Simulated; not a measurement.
# Geometry relaxation of Th$_{2}$N$_{3}$ (part 1 of 2)

Th$_{2}$N$_{3}$ (P-3m1, 5 atoms in the cell), computed with DFT PBE, scalar-relativistic, plane waves, PAW, no spin polarisation.

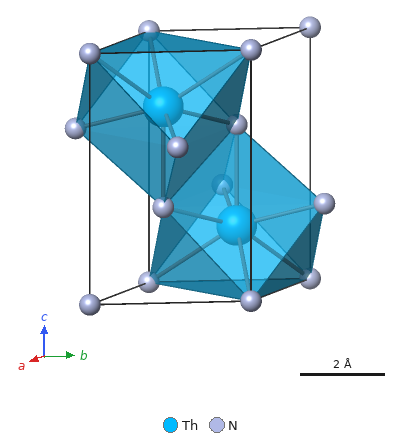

**Figure 1.** The structure as given in the input (polyhedral view of the cell of the calculation, seen slightly off an axis; polyhedra are completed across the faces of the cell).

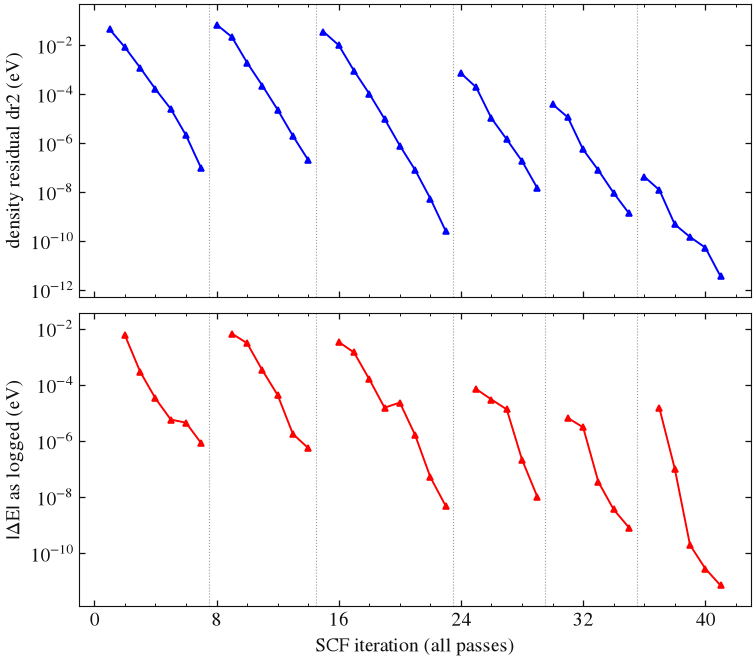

**Figure 2.** Convergence of the self-consistent field: density residual dr2 and size of the energy change against the SCF iteration. The dotted lines part the SCF passes of the relaxation: geometry steps, rejected trials and re-solves on a re-selected basis. The 6 passes take 6 to 9 iterations each, 41 in all.

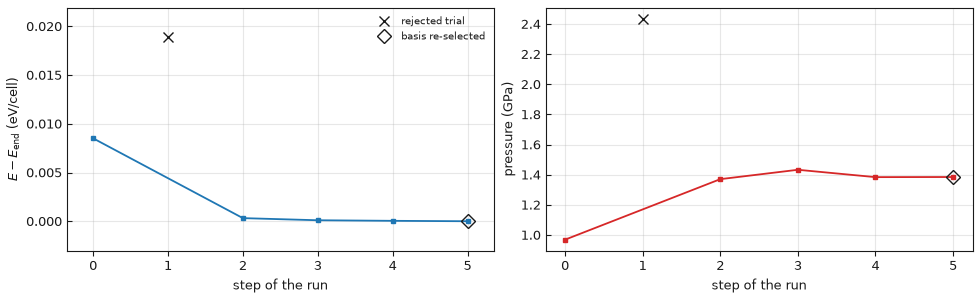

**Figure 3.** Progress of the relaxation, step by step (the first geometry is step 0 here and step 1 in the log).

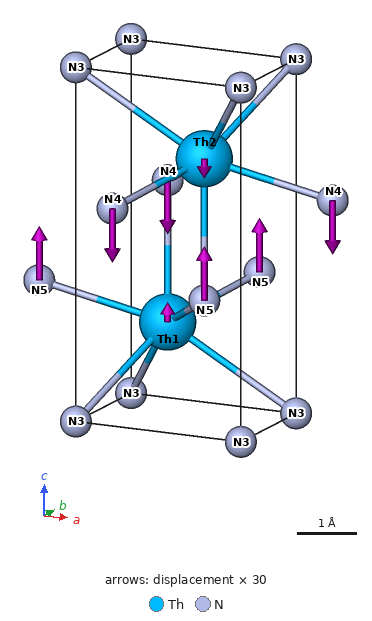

**Figure 4.** The starting structure with the displacements (without the part carried along by the change of the cell) as pink arrows, magnified 30 times (ball-and-stick view of the cell of the calculation, with bonded neighbours outside it, seen slightly off an axis). Over 4 geometry steps the energy falls by 8.5 meV per cell of the calculation. Largest force component: 0.21 eV/Å at the start, 0.0062 eV/Å at the end. Pressure: 0.97 GPa at the start and 1.38 GPa at the end. The line search rejected the trial step at point 1 (counted from 0) and went back. The largest moves relative to the cell, 0.031 Å, are those of N4 and N5. Largest moves by element: N 0.031 Å, Th 0.011 Å. The drawn cell changes at constant volume: a = b 3.913 → 3.904 Å (−0.2 %), c 6.097 → 6.127 Å (+0.5 %). Among the contacts that change: Th1–N4 2.441 → 2.410 Å, Th1–N3 2.714 → 2.720 Å. The space group stays P-3m1 (No. 164). A last SCF at the same geometry on a re-selected plane-wave basis shifts the energy by next to nothing (0.0 meV per cell of the calculation). (Atoms are counted from 1 in the order of the input.)

The input and output of the run follow.

### The input
```yaml
crystal:
  lattice:
    - [3.9132000513, -1.0e-10, 0.0]
    - [-1.9566000256, 3.3889306545, 0.0]
    - [0.0, 0.0, 6.0973579265]
  atoms:
    - { symbol: Th, position: [0.3333333333, 0.6666666667, 0.2467] }
    - { symbol: Th, position: [0.6666666667, 0.3333333333, 0.7533] }
    - { symbol: "N", position: [0.0, 0.0, 0.0] }
    - { symbol: "N", position: [0.3333333333, 0.6666666667, 0.647] }
    - { symbol: "N", position: [0.6666666667, 0.3333333333, 0.353] }
basis:
  ecutwfc: 420
  ecutrho_ratio: 4
kpoints:
  mp_grid: { grid: [8, 8, 4] }
hamiltonian:
  xc: pbe
scf:
  occupations: { method: gaussian, width: 0.05 }
output:
  forces: true
  stress: true
  eigenvalues: true
relax:
  f_tol: 0.015
  max_steps: 40
  cell: { stress_tol: 0.15, fix: [volume] }
```

Command:
```bash
dft run input.yaml --threads 8 --pin off --max-ram 12288MiB --backend cpu --events-out ev --progress --plain --runs-dir out
```

### The program's output
```
Engine: dft, aarch64-unknown-linux-gnu
Pseudopotentials: kind: paw
Pseudopotential: Th, paw, valence charge 12, recommended cutoff 420 eV (normal), Th.paw
Pseudopotential: N, paw, valence charge 5, recommended cutoff 420 eV (normal), N.paw
Functional definition: PBE
  parameter kappa = 0.804
  parameter beta = 0.06672455060314922
  exchange = pbe_x(kappa = kappa, mu = beta*pi^2/3)
  correlation = pbe_c(beta = beta)
Crystal: 5 atoms, lattice volume = 80.861 Å³
Basis set: ecut = 420 eV, 1593 PW (Γ), exchange–correlation on 54×54×90 points (8 copies of the dense FFT grid, shifted against one another)
Bands: 25, of which v1, the nominal top of the filled ones, is band 20 counted from 1 (19 counted from 0)
Symmetry: 12 space group operations
Space group: P-3m1 (ITA 164), of the structure as read, at distance tolerance 4.3e-5 Å
k-points: 35 of 256
Non-local potential: Th, projectors of the file, l = 0: 3, l = 1: 2, l = 2: 2, l = 3: 3
Non-local potential: N, projectors of the file, l = 0: 2, l = 1: 2, l = 2: 1
PAW form: soft (Blöchl's): semilocal exchange-correlation on the pseudo side does not see the compensation charge
PAW one-centre angular grid: Th, 590 points (default); XC on 64 Gauss nodes
PAW one-centre angular grid: N, 110 points (default); XC on 64 Gauss nodes
Initial density: superposition of atomic densities (neutral atoms: chi_scale 0, normalization atom), corrected by the library's trained network
Initial wavefunctions: pseudopotential atomic-orbital guess
Functional: x = pbe(κ = 0.804, μ = 0.2195149727645171), c = pbe(β = 0.06672455060314922)
SCF iter   1: F=—  HF=-27626.012207 eV  |F-HF|=—  |Δ(HF+E_count)|=         —  Δρ=8.75e-3  dr2=4.54e-2  ethr=1.77e-3  ⟨swp⟩=5.2  Hψ=4002  notcnv=0
preconditioner: auto → Kerker (q_TF=auto, 2.416 Å⁻¹)  [metal: Δε(μ)=0.039 eV  Ē_g=11.555 eV  σ=0.050 eV  W_gap=0.38  n_scr=22 (ndim 8)  ℏωp=24.4 eV  f_vac=0.003  D(μ)=4.07/eV (n_scr^D=34)]
SCF iter   2: F=—  HF=-27626.006410 eV  |F-HF|=—  |Δ(HF+E_count)|=   5.80e-3  Δρ=4.07e-3  dr2=8.42e-3  ethr=1.16e-4  ⟨swp⟩=2.8  Hψ=1662  notcnv=0  defer=38
SCF iter   3: F=—  HF=-27626.006118 eV  |F-HF|=—  |Δ(HF+E_count)|=   2.92e-4  Δρ=1.03e-3  dr2=1.22e-3  ethr=2.16e-5  ⟨swp⟩=2.7  Hψ=1420  notcnv=0  defer=38
SCF iter   4: F=—  HF=-27626.006085 eV  |F-HF|=—  |Δ(HF+E_count)|=   3.29e-5  Δρ=3.39e-4  dr2=1.63e-4  ethr=3.13e-6  ⟨swp⟩=2.2  Hψ=1209  notcnv=0  defer=38
SCF iter   5: F=—  HF=-27626.006080 eV  |F-HF|=—  |Δ(HF+E_count)|=   5.84e-6  Δρ=9.62e-5  dr2=2.55e-5  ethr=4.19e-7  ⟨swp⟩=2.4  Hψ=1398  notcnv=0  defer=38
SCF iter   6: F=—  HF=-27626.006084 eV  |F-HF|=—  |Δ(HF+E_count)|=   4.51e-6  Δρ=3.95e-5  dr2=2.11e-6  ethr=6.54e-8  ⟨swp⟩=2.9  Hψ=1535  notcnv=0  defer=38
SCF iter   7: F=-27626.006085 eV  HF=-27626.006085 eV  |F-HF|=4.49e-8  |Δ(HF+E_count)|=   8.28e-7  Δρ=8.91e-6  dr2=9.33e-8  ethr=2.56e-10  ⟨swp⟩=10.5  Hψ=4975  notcnv=0
SCF 1 converged in 7 iterations: F = -27626.006085 eV  dr2 = 9.33e-8
  greatest PAW one-centre occupation: 0.979 electrons in one spin orbital (limit 2), on the Th atom at site 1 (counted from 0), in its partial waves of l = 0
relax step   1: F+E_penalty+E_count = -27626.00608489 eV  Δ(F+E_penalty+E_count) = +0.000e0 eV  max|allowed force component| = 2.061e-1 eV/Å  Δτ_max = 0.0000 Å  P = +0.969 GPa  Ω = 80.861 Å³  fix = [volume]  reactions: volume +0.969 GPa  (7 SCF iters, dr2 threshold 1.00e-7 eV, accepted)
Basis set: ecut = 420 eV, 1581 PW (Γ), exchange–correlation on 54×54×90 points (8 copies of the dense FFT grid, shifted against one another)
Initial density: handed on by an earlier stage of this run
Initial wavefunctions: those handed on with the density
iter 1 solved again at ethr=1.84e-4 eV; its pass at ethr=3.10e-3 eV (dr2=7.18e-2 eV) is discarded
SCF iter   1: F=—  HF=-27626.005777 eV  |F-HF|=—  |Δ(HF+E_count)|=         —  Δρ=6.57e-3  dr2=7.18e-2  ethr=1.84e-4  ⟨swp⟩=1.3  Hψ=6312  notcnv=0
preconditioner: auto → Kerker (q_TF=auto, 2.416 Å⁻¹)  [metal: Δε(μ)=0.031 eV  Ē_g=11.636 eV  σ=0.050 eV  W_gap=0.33  n_scr=22 (ndim 8)  ℏωp=24.4 eV  f_vac=0.000  D(μ)=4.41/eV (n_scr^D=36)]
SCF iter   2: F=—  HF=-27625.999093 eV  |F-HF|=—  |Δ(HF+E_count)|=   6.68e-3  Δρ=3.31e-3  dr2=2.23e-2  ethr=1.84e-4  ⟨swp⟩=1.3  Hψ=886  notcnv=0
SCF iter   3: F=—  HF=-27625.996060 eV  |F-HF|=—  |Δ(HF+E_count)|=   3.03e-3  Δρ=9.96e-4  dr2=1.97e-3  ethr=5.71e-5  ⟨swp⟩=2.9  Hψ=1455  notcnv=0
SCF iter   4: F=—  HF=-27625.995730 eV  |F-HF|=—  |Δ(HF+E_count)|=   3.30e-4  Δρ=3.49e-4  dr2=2.27e-4  ethr=5.04e-6  ⟨swp⟩=2.0  Hψ=1174  notcnv=0
SCF iter   5: F=—  HF=-27625.995686 eV  |F-HF|=—  |Δ(HF+E_count)|=   4.33e-5  Δρ=1.45e-4  dr2=2.35e-5  ethr=5.82e-7  ⟨swp⟩=2.6  Hψ=1347  notcnv=0
SCF iter   6: F=—  HF=-27625.995688 eV  |F-HF|=—  |Δ(HF+E_count)|=   1.78e-6  Δρ=3.46e-5  dr2=1.99e-6  ethr=6.01e-8  ⟨swp⟩=2.7  Hψ=1489  notcnv=0
SCF iter   7: F=-27625.995689 eV  HF=-27625.995689 eV  |F-HF|=7.69e-8  |Δ(HF+E_count)|=   5.65e-7  Δρ=1.12e-5  dr2=2.06e-7  ethr=1.28e-9  ⟨swp⟩=9.0  Hψ=4338  notcnv=0
SCF 2 converged in 7 iterations: F = -27625.995689 eV  dr2 = 2.06e-7
relax step   2: F+E_penalty+E_count = -27625.99568875 eV  Δ(F+E_penalty+E_count) = +1.040e-2 eV  max|allowed force component| = 3.999e-1 eV/Å  Δτ_max = 0.0635 Å  P = +2.436 GPa  Ω = 80.861 Å³  energy of the carried Pulay correction = +5.979e-17 eV  fix = [volume]  (7 SCF iters, dr2 threshold 5.00e-7 eV, rejected (line search))
iter 1 solved again at ethr=9.42e-5 eV; its pass at ethr=3.10e-3 eV (dr2=3.68e-2 eV) is discarded
SCF iter   1: F=—  HF=-27626.019211 eV  |F-HF|=—  |Δ(HF+E_count)|=         —  Δρ=4.67e-3  dr2=3.66e-2  ethr=9.42e-5  ⟨swp⟩=1.2  Hψ=6259  notcnv=0
preconditioner: auto → Kerker (q_TF=auto, 2.416 Å⁻¹)  [metal: Δε(μ)=0.045 eV  Ē_g=11.584 eV  σ=0.050 eV  W_gap=0.47  n_scr=22 (ndim 8)  ℏωp=24.4 eV  f_vac=0.000  D(μ)=4.57/eV (n_scr^D=36)]
SCF iter   2: F=—  HF=-27626.015847 eV  |F-HF|=—  |Δ(HF+E_count)|=   3.36e-3  Δρ=2.20e-3  dr2=1.02e-2  ethr=9.39e-5  ⟨swp⟩=1.0  Hψ=875  notcnv=0
SCF iter   3: F=—  HF=-27626.014426 eV  |F-HF|=—  |Δ(HF+E_count)|=   1.42e-3  Δρ=6.40e-4  dr2=9.23e-4  ethr=2.62e-5  ⟨swp⟩=2.4  Hψ=1296  notcnv=0
SCF iter   4: F=—  HF=-27626.014267 eV  |F-HF|=—  |Δ(HF+E_count)|=   1.59e-4  Δρ=2.46e-4  dr2=1.06e-4  ethr=2.37e-6  ⟨swp⟩=2.0  Hψ=1175  notcnv=0
SCF iter   5: F=—  HF=-27626.014251 eV  |F-HF|=—  |Δ(HF+E_count)|=   1.54e-5  Δρ=1.00e-4  dr2=9.89e-6  ethr=2.73e-7  ⟨swp⟩=2.3  Hψ=1262  notcnv=0
SCF iter   6: F=—  HF=-27626.014275 eV  |F-HF|=—  |Δ(HF+E_count)|=   2.35e-5  Δρ=2.24e-5  dr2=8.03e-7  ethr=2.54e-8  ⟨swp⟩=2.9  Hψ=1571  notcnv=0
SCF iter   7: F=—  HF=-27626.014273 eV  |F-HF|=—  |Δ(HF+E_count)|=   1.64e-6  Δρ=7.12e-6  dr2=8.08e-8  ethr=2.06e-9  ⟨swp⟩=2.9  Hψ=1558  notcnv=0
SCF iter   8: F=—  HF=-27626.014273 eV  |F-HF|=—  |Δ(HF+E_count)|=   5.18e-8  Δρ=2.13e-6  dr2=5.45e-9  ethr=2.07e-10  ⟨swp⟩=2.7  Hψ=1554  notcnv=0
SCF iter   9: F=-27626.014273 eV  HF=-27626.014273 eV  |F-HF|=1.53e-10  |Δ(HF+E_count)|=   4.95e-9  Δρ=5.13e-7  dr2=2.61e-10  ethr=1.15e-12  ⟨swp⟩=5.2  Hψ=4502  notcnv=0
the search or the solves at the SCF's close seem to have found levels that the self-consistency loop had missed (the run counts 1). By its estimate they hold under 1e-12 electrons; where the run keeps them, the occupations were computed again with them
SCF 3 converged in 9 iterations: F = -27626.014273 eV  dr2 = 2.61e-10
relax step   3: F+E_penalty+E_count = -27626.01427305 eV  Δ(F+E_penalty+E_count) = -8.188e-3 eV  max|allowed force component| = 4.327e-2 eV/Å  Δτ_max = 0.0281 Å  P = +1.370 GPa  Ω = 80.861 Å³  energy of the carried Pulay correction = -2.990e-17 eV  fix = [volume]  reactions: volume +1.370 GPa  (9 SCF iters, accepted)
iter 1 solved again at ethr=1.86e-6 eV; its pass at ethr=3.10e-3 eV (dr2=7.26e-4 eV) is discarded
SCF iter   1: F=—  HF=-27626.014579 eV  |F-HF|=—  |Δ(HF+E_count)|=         —  Δρ=5.99e-4  dr2=7.29e-4  ethr=1.86e-6  ⟨swp⟩=1.1  Hψ=5234  notcnv=0
preconditioner: auto → Kerker (q_TF=auto, 2.416 Å⁻¹)  [metal: Δε(μ)=0.027 eV  Ē_g=11.599 eV  σ=0.050 eV  W_gap=0.29  n_scr=22 (ndim 8)  ℏωp=24.4 eV  f_vac=0.000  D(μ)=3.95/eV (n_scr^D=34)]
SCF iter   2: F=—  HF=-27626.014508 eV  |F-HF|=—  |Δ(HF+E_count)|=   7.08e-5  Δρ=2.64e-4  dr2=1.94e-4  ethr=1.86e-6  ⟨swp⟩=1.0  Hψ=875  notcnv=0
SCF iter   3: F=—  HF=-27626.014478 eV  |F-HF|=—  |Δ(HF+E_count)|=   3.01e-5  Δρ=5.47e-5  dr2=1.05e-5  ethr=4.97e-7  ⟨swp⟩=2.4  Hψ=1279  notcnv=0
SCF iter   4: F=—  HF=-27626.014492 eV  |F-HF|=—  |Δ(HF+E_count)|=   1.34e-5  Δρ=3.36e-5  dr2=1.44e-6  ethr=2.68e-8  ⟨swp⟩=2.1  Hψ=1337  notcnv=0
SCF iter   5: F=—  HF=-27626.014491 eV  |F-HF|=—  |Δ(HF+E_count)|=   2.19e-7  Δρ=1.15e-5  dr2=1.87e-7  ethr=3.70e-9  ⟨swp⟩=2.0  Hψ=1200  notcnv=0
SCF iter   6: F=-27626.014491 eV  HF=-27626.014491 eV  |F-HF|=1.42e-9  |Δ(HF+E_count)|=   1.05e-8  Δρ=3.21e-6  dr2=1.47e-8  ethr=4.08e-10  ⟨swp⟩=5.9  Hψ=3660  notcnv=0
SCF 4 converged in 6 iterations: F = -27626.014491 eV  dr2 = 1.47e-8
relax step   4: F+E_penalty+E_count = -27626.01449135 eV  Δ(F+E_penalty+E_count) = -2.183e-4 eV  max|allowed force component| = 1.294e-2 eV/Å  Δτ_max = 0.0022 Å  P = +1.433 GPa  Ω = 80.861 Å³  energy of the carried Pulay correction = +1.196e-16 eV  fix = [volume]  reactions: volume +1.433 GPa  (6 SCF iters, dr2 threshold 1.59e-7 eV, accepted)
iter 1 solved again at ethr=8.04e-8 eV; its pass at ethr=3.10e-3 eV (dr2=3.13e-5 eV) is discarded
```

Cost: a run of the PBE fixed-volume relaxation behind this (5 atoms in its input) needed 4.5 s of wall time on 8 threads of Arm Neoverse V2, with a peak memory of 0.51 GiB. The host was shared, so the time is rough. The program was a development build.
